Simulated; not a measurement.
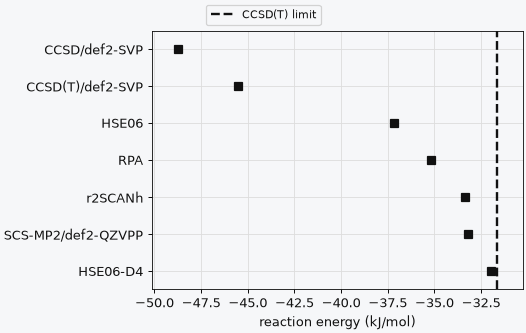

Electronic reaction energy of CH₉BSi₂ (B[SiH](C)[SiH3]) + H₂ ([H][H]) → BSi₂H₇ (B[SiH2][SiH3]) + CH₄ (C) (SMILES in brackets) at several levels (functionals in def2-TZVPP unless a basis is named), isolated molecules at PBE0-D4 triple-zeta geometries, minima by their frequencies, no zero-point or thermal terms. The line is frozen-core CCSD(T) at the basis limit (MP2 extrapolated from triple and quadruple zeta, plus CCSD(T) less MP2 in a smaller set). RPA holds a correlation term that converges slowly with the basis, so part of the distance to the limit is basis error. No dispersion term is added to HSE06 and r2SCANh. The distance of CCSD/def2-SVP, CCSD(T)/def2-SVP and SCS-MP2/def2-QZVPP to the limit includes basis error.

### Which level comes closest to the line (CCSD(T) limit), and which misses most?

Closest HSE06-D4 (−32.0 kJ/mol), against −31.6 kJ/mol; farthest CCSD/def2-SVP (−48.8 kJ/mol).

### What do zero-point energy and temperature add?

Zero-point change 14.9 kJ/mol; at 298.15 K and 1 bar the CCSD(T) limit plus thermal terms gives an enthalpy of reaction of −20.1 and a free energy of −25.0 kJ/mol (harmonic PBE0-D4 modes, ideal gas).
